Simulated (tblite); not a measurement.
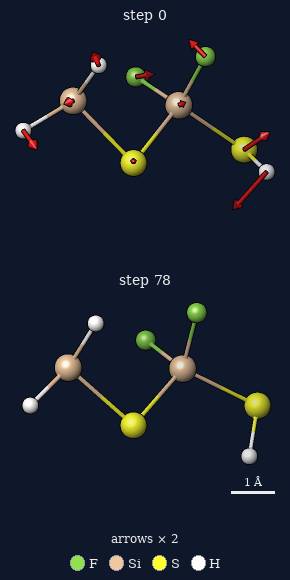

The structure of Si2H3S2F2 (multiplicity 2) before (top) and after (bottom) a relaxation, at one scale. The red arrows give the displacements, magnified 2 times.

The picture is a ball-and-stick view, seen at a tilt.

Level of theory: tblite, GFN2-xTB geometry optimisation, gas phase. 

Question: Describe what moved and what it gained.

Answer: Over 78 geometry steps the energy falls by 4.40 kcal/mol. The largest move after the best rigid fit is that of an H atom, 0.68 Å. By element the largest moves are H 0.68 Å, S 0.47 Å, F 0.30 Å, Si 0.16 Å. Among the contacts that change: S–Si 2.126 → 2.175 Å, H–Si 1.490 → 1.451 Å, F–Si 1.615 → 1.598 Å, S–Si 2.123 → 2.117 Å. Bond angles that change, for instance: F–Si–F 109.0° → 98.4°, H–Si–H 107.7° → 117.2°, Si–S–Si 92.9° → 99.7°. Among other motions, groups turn about S–Si by about 55°. Cost: 0.56 s on 1 thread of Arm Neoverse V1, on a shared host.
